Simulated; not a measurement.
# What CsPbCl3 (model cell, started as cubic perovskite with Pb in the octahedra) distorts into, part 2 of 3

Which phase does CsPbCl3 (model cell, started as cubic perovskite with Pb in the octahedra) fall into along its unstable mode, and how much energy does it gain?

DFT PBEsol, scalar-relativistic, plane waves, PAW.

So far. Step 4 (The mode frozen in, largest atomic shift 0.14 Å): The run ends at a pressure of 0.02 GPa, with forces up to 0.025 eV/Å. Step 5 (Energy along the mode, all amplitudes (two of the runs …): The lowest of the steps tried is at 0.14 Å, 0.793 meV/atom below the parent; the bottom of the well need not coincide with a step.

### 6. Relaxing from the distorted cell

Starting from the lowest point found, all atoms and the cell are let go, so that strain and other modes of the same symmetry can join in.

input.yaml reads:

```yaml
crystal:
  lattice:
    - [5.6255042697, 0.0, 0.0]
    - [0.0, 5.6255042697, 0.0]
    - [0.0, 0.0, 5.6255042697]
  atoms:
    - { symbol: Cs, position: [0.0135955277, -0.0135955277, -0.0135955277] }
    - { symbol: Pb, position: [0.4976626972, 0.5023373028, 0.5023373028] }
    - { symbol: Cl, position: [0.4824751962, 0.5175248038, 0.0022601415] }
    - { symbol: Cl, position: [0.4824751962, 0.0022601415, 0.5175248038] }
    - { symbol: Cl, position: [-0.0022601415, 0.5175248038, 0.5175248038] }
kpoints:
  mp_grid: { grid: [4, 4, 4] }
hamiltonian:
  xc: pbesol
scf:
  occupations: { method: fixed }
output:
  forces: true
  stress: true
  eigenvalues: true
relax:
  adjacent_minimum: "off"
  f_tol: 0.002
  max_steps: 120
  cell: { stress_tol: 0.03 }
```

Launch:

```sh
> dft run input.yaml --threads 8 --pin off --max-ram 14336MiB --backend cpu --events-out ev --progress --plain --runs-dir out
```

Numbers of over 12 decimals in the logs are rounded to 6 here.

The program printed:

```text
[...]
Crystal: 5 atoms, lattice volume = 178.026 Å³
Basis set: ecut = 420 eV, 3431 PW (Γ), exchange–correlation on 80×80×80 points (8 copies of the dense FFT grid, shifted against one another)
Bands: 27, of which v1, the nominal top of the filled ones, is band 22 counted from 1 (21 counted from 0)
Symmetry: 6 space group operations
[...]
k-points: 13 of 64 (time reversal used)
[...]
SCF iter   1: F=—  HF=-20530.613066 eV  |F-HF|=—  |Δ(HF+E_count)|=         —  Δρ=2.95e-3  dr2=2.44e-2  ethr=1.77e-3  ⟨swp⟩=5.0  Hψ=1477  notcnv=0  defer=31
[...]
SCF iter   6: F=-20530.605363 eV  HF=-20530.605363 eV  |F-HF|=1.17e-8  |Δ(HF+E_count)|=   1.03e-6  Δρ=1.98e-6  dr2=1.08e-8  ethr=2.27e-10  ⟨swp⟩=13.2  Hψ=2211  notcnv=0
SCF 1 converged in 6 iterations: F = -20530.605363 eV  dr2 = 1.08e-8
[...]
relax step   1: F+E_penalty+E_count = -20530.60536310 eV  Δ(F+E_penalty+E_count) = +0.000e0 eV  max|allowed force component| = 1.417e-2 eV/Å  Δτ_max = 0.0000 Å  P = +0.024 GPa  Ω = 178.026 Å³  (6 SCF iters, dr2 threshold 1.00e-7 eV, accepted)
Crystal: 5 atoms, lattice volume = 178.190 Å³
[...]
iter 1 solved again at ethr=7.70e-7 eV; its pass at ethr=3.10e-3 eV (dr2=3.39e-4 eV) is discarded
[...]
SCF iter   5: F=-20530.605745 eV  HF=-20530.605745 eV  |F-HF|=1.19e-8  |Δ(HF+E_count)|=   1.58e-7  Δρ=1.91e-6  dr2=7.25e-9  ethr=2.85e-11  ⟨swp⟩=10.6  Hψ=2339  notcnv=0
SCF 2 converged in 5 iterations: F = -20530.605745 eV  dr2 = 7.25e-9
relax step   2: F+E_penalty+E_count = -20530.60574536 eV  Δ(F+E_penalty+E_count) = -3.823e-4 eV  max|allowed force component| = 1.191e-2 eV/Å  Δτ_max = 0.0100 Å  P = +0.013 GPa  Ω = 178.190 Å³  energy of the carried Pulay correction = -4.776e-6 eV  (5 SCF iters, dr2 threshold 1.26e-8 eV, accepted)
Crystal: 5 atoms, lattice volume = 178.533 Å³
Basis set: ecut = 420 eV, 3455 PW (Γ), exchange–correlation on 80×80×80 points (8 copies of the dense FFT grid, shifted against one another)
[...]
SCF iter   6: F=-20530.606731 eV  HF=-20530.606731 eV  |F-HF|=1.25e-8  |Δ(HF+E_count)|=   3.63e-7  Δρ=1.85e-6  dr2=7.69e-9  ethr=2.01e-11  ⟨swp⟩=10.5  Hψ=2341  notcnv=0
SCF 3 converged in 6 iterations: F = -20530.606731 eV  dr2 = 7.69e-9
relax step   3: F+E_penalty+E_count = -20530.60673107 eV  Δ(F+E_penalty+E_count) = -9.857e-4 eV  max|allowed force component| = 5.705e-3 eV/Å  Δτ_max = 0.0462 Å  P = +0.005 GPa  Ω = 178.533 Å³  energy of the carried Pulay correction = -1.476e-5 eV  (6 SCF iters, dr2 threshold 8.86e-9 eV, accepted)
[...]
relax step   4: F+E_penalty+E_count = -20530.60731712 eV  Δ(F+E_penalty+E_count) = -5.860e-4 eV  max|allowed force component| = 9.792e-3 eV/Å  Δτ_max = 0.0526 Å  P = +0.006 GPa  Ω = 178.859 Å³  energy of the carried Pulay correction = -2.423e-5 eV  (7 SCF iters, dr2 threshold 3.61e-9 eV, accepted)
[...]
relax step   5: F+E_penalty+E_count = -20530.60744749 eV  Δ(F+E_penalty+E_count) = -1.304e-4 eV  max|allowed force component| = 5.445e-3 eV/Å  Δτ_max = 0.0055 Å  P = -0.012 GPa  Ω = 178.961 Å³  energy of the carried Pulay correction = -2.717e-5 eV  (5 SCF iters, dr2 threshold 5.99e-9 eV, accepted)
[...]
relax step   6: F+E_penalty+E_count = -20530.60748903 eV  Δ(F+E_penalty+E_count) = -4.154e-5 eV  max|allowed force component| = 1.691e-3 eV/Å  Δτ_max = 0.0043 Å  P = +0.001 GPa  Ω = 178.834 Å³  energy of the carried Pulay correction = -2.349e-5 eV  (5 SCF iters, dr2 threshold 1.85e-9 eV, accepted)
[...]
SCF iter   1: F=—  HF=-20530.607513 eV  |F-HF|=—  |Δ(HF+E_count)|=         —  Δρ=1.20e-5  dr2=1.83e-8  ethr=1.43e-7  ⟨swp⟩=3.2  Hψ=2491  notcnv=0  defer=37
eigensolver tolerance schedule: the retry pair's looser diagonalisation over-reported the residual by 3443.89 of it (diagonalisation noise at 0.19 of the residual, at the tolerance the schedule requests for it); recorded, not acted on — ethr = c·dr2/N_el stays at c = 1.0e-1
[...]
SCF iter   2: F=—  HF=-20530.607513 eV  |F-HF|=—  |Δ(HF+E_count)|=   5.60e-7  Δρ=6.06e-6  dr2=4.57e-9  ethr=4.16e-11  ⟨swp⟩=2.9  Hψ=747  notcnv=0  defer=33
[...]
SCF iter   5: F=-20530.607514 eV  HF=-20530.607514 eV  |F-HF|=1.46e-11  |Δ(HF+E_count)|=  1.06e-10  Δρ=3.14e-8  dr2=2.64e-12  ethr=1.00e-12  ⟨swp⟩=13.2  Hψ=2394  notcnv=0
SCF 7 converged in 5 iterations: F = -20530.607514 eV  dr2 = 2.64e-12
relax step   7: F+E_penalty+E_count = -20530.60751439 eV  Δ(F+E_penalty+E_count) = -2.536e-5 eV  max|allowed force component| = 1.692e-3 eV/Å  Δτ_max = 0.0000 Å  P = +0.002 GPa  Ω = 178.834 Å³  stress off target by 5.96e-3 GPa  SCF on the basis re-selected at this cell (its energy is not comparable with the rows above)  (5 SCF iters)
basis re-selected at this cell: Δ(F+E_penalty+E_count) = -2.536e-5 eV, ΔP = +0.000 GPa vs the last step (what re-selecting the basis moved, of the pressure what is left beyond the Pulay correction that the steps carried, after the strain that the cell walked since its last selection, with what the two solves' SCF thresholds leave and, on support functions, any second-order correction that the steps lacked; it is no m [...]
SCF converged after 5 iterations
Free energy (F): -20530.607514 eV
[...]
Internal energy: -20530.607514 eV  (E = F + TS)
E sigma→0 (E₀):  -20530.607514 eV
Fermi energy:    3.662178 eV
[...]
--- Forces (eV/Å), atoms counted from 1 ---
  atom   1  Cs    -0.00025862     0.00025862     0.00025862
  atom   2  Pb    -0.00137971     0.00137971     0.00137971
  atom   3  Cl    -0.00002657     0.00002657    -0.00169161
  atom   4  Cl    -0.00002657    -0.00169161     0.00002657
  atom   5  Cl     0.00169161     0.00002657     0.00002657
  max |Σ_I F_I| component: 1.34e-7 eV/Å
--- Stress (GPa, compression-positive) ---
        0.001514      -0.002223      -0.002223
       -0.002223       0.001514       0.002223
       -0.002223       0.002223       0.001514
  P = ⅓ Tr σ = 0.0015 GPa (0.015 kbar)
--- Band table (eV; the first three rows and the last of 13) ---
  k-point 0: bands = [... 18 lower, 1.2882, 1.3469, 1.3791, 1.3791, 7.1061, 8.2112, 8.2112, 8.8938, ... 1 higher]
  k-point 1: bands = [... 18 lower, 1.2505, 1.2863, 1.3441, 1.4617, 7.5780, 8.2561, 8.5860, 8.6275, ... 1 higher]
  k-point 2: bands = [... 18 lower, 1.2384, 1.2432, 1.2883, 2.1272, 6.6976, 8.4620, 8.9059, 8.9685, ... 1 higher]
  k-point 12: bands = [... 18 lower, 1.6582, 1.6582, 1.6874, 3.6622, 5.6306, 5.6306, 5.7530, 8.8292, ... 1 higher]
--- Relaxed structure (6 steps of the walk, 6 accepted, 1 SCFs on fresh bases) ---
  F+E_penalty+E_count = -20530.60751439 eV   max|allowed force component| = 1.692e-3 eV/Å   (the final SCF, on the basis selected at the relaxed cell)
  cell:  # Å, volume = 178.8339 Å³
    - [5.634173, -0.031512, -0.031512]
    - [-0.031512, 5.634173, 0.031512]
    - [-0.031512, 0.031512, 5.634173]
  atoms:
    - { symbol: Cs, position: [0.024837, -0.024837, -0.024837] }
    - { symbol: Pb, position: [0.495542, 0.504458, 0.504458] }
    - { symbol: Cl, position: [0.479244, 0.520756, 0.0049183] }
    - { symbol: Cl, position: [0.479244, 0.0049183, 0.520756] }
    - { symbol: Cl, position: [-0.0049183, 0.520756, 0.520756] }
```

Wall time 22 s (8 threads of AMD EPYC 7R43, shared host); peak memory 0.66 GiB.

Step by step:

| step | energy less that of the first step (eV) | largest force component (eV/Å) | pressure (GPa) | volume (Å³) |
| --- | --- | --- | --- | --- |
| 1 | 0.0000 | 0.0142 | 0.02 | 178.03 |
| 2 | -0.0004 | 0.0119 | 0.01 | 178.19 |
| 3 | -0.0014 | 0.0057 | 0.01 | 178.53 |
| 4 | -0.0020 | 0.0098 | 0.01 | 178.86 |
| 5 | -0.0021 | 0.0054 | -0.01 | 178.96 |
| 6 | -0.0021 | 0.0017 | 0.00 | 178.83 |
| 7* | -0.0022 | 0.0017 | 0.00 | 178.83 |

Relaxation steps marked * repeat the geometry before them on a plane-wave basis chosen anew for their cell, so energy and pressure can jump there.

The run keeps the 6 symmetry operations that it works with, so distortions that break them were not tested.

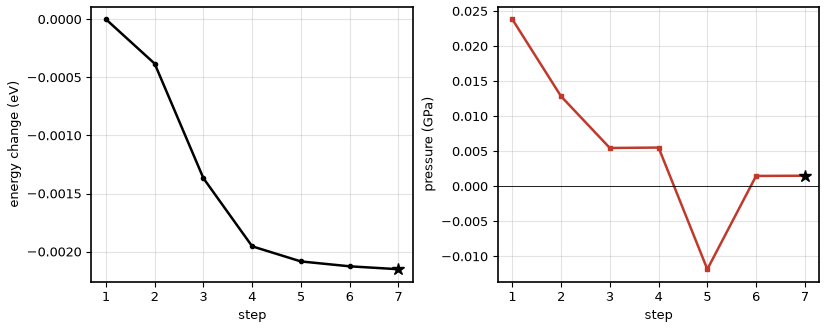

Energy and pressure along the relaxation. Stars mark steps on a basis chosen anew.

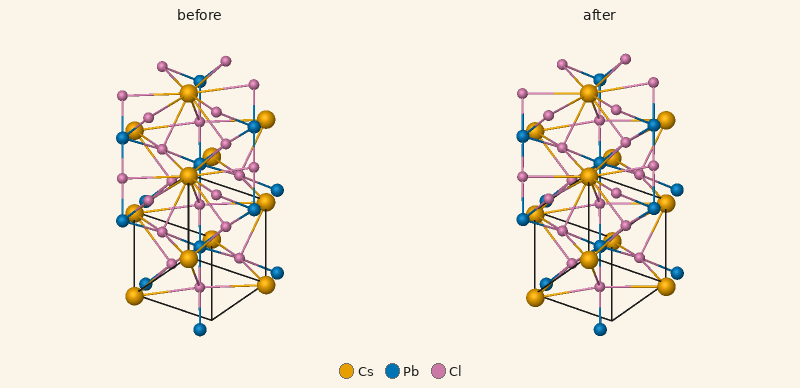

Before and after, at one scale.

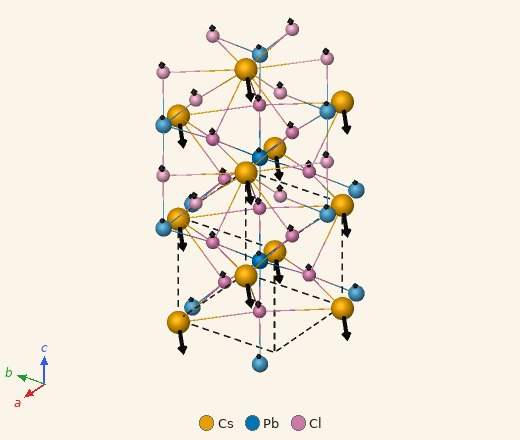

Displacements in the relaxation, exaggerated, measured against the changing cell; the longest in the cell stands for 0.11 Å. 1×1×2 cells are drawn. Some periodic images of atoms are drawn too.

| conventional cell, symmetrised | before | after | change |
| --- | --- | --- | --- |
| a (Å) | 7.956 | 7.923 | -0.4 % |
| b (Å) | 7.956 | 7.923 | -0.4 % |
| c (Å) | 9.744 | 9.868 | +1.3 % |
| volume (Å³/atom) | 35.61 | 35.77 | +0.5 % |

The atoms that moved most (Å, as changes of fractional coordinates times the final cell):

| atom | dx | dy | dz | length |
| --- | --- | --- | --- | --- |
| Cs1 | 0.064 | -0.064 | -0.064 | 0.111 |
| Cl4 | -0.018 | 0.015 | 0.018 | 0.030 |
| Cl3 | -0.018 | 0.018 | 0.015 | 0.030 |
| Cl5 | -0.015 | 0.018 | 0.018 | 0.030 |
| Pb2 | -0.012 | 0.012 | 0.012 | 0.021 |

The relaxed structure:

```xyz
5
Lattice="5.6342 -0.0315 -0.0315 -0.0315 5.6342 0.0315 -0.0315 0.0315 5.6342" Properties=species:S:1:pos:R:3 pbc="T T T"
Cs    0.1415   -0.1415   -0.1415
Pb    2.7602    2.8425    2.8425
Cl    2.6836    2.9191    0.0290
Cl    2.6836    0.0290    2.9191
Cl   -0.0605    2.9506    2.9506
```

This step gave:

* pressure: 0.001514 GPa
* gap on the k-mesh: 1.968 eV
* volume per atom: 35.77 Å³

The distorted start has space group R3m; the relaxation ends in R3m.

(Continued in part 3 of 3.)

[Logs are printed without paths, hosts, clocks, repeated set-up lines and the standing remarks that a program may print on its own settings, such as how far it seeks lower states.]

[Hosts, paths, dates, database ids (printed as entryN), source tags and the programs' standing remarks are cut or masked in the printed files.]
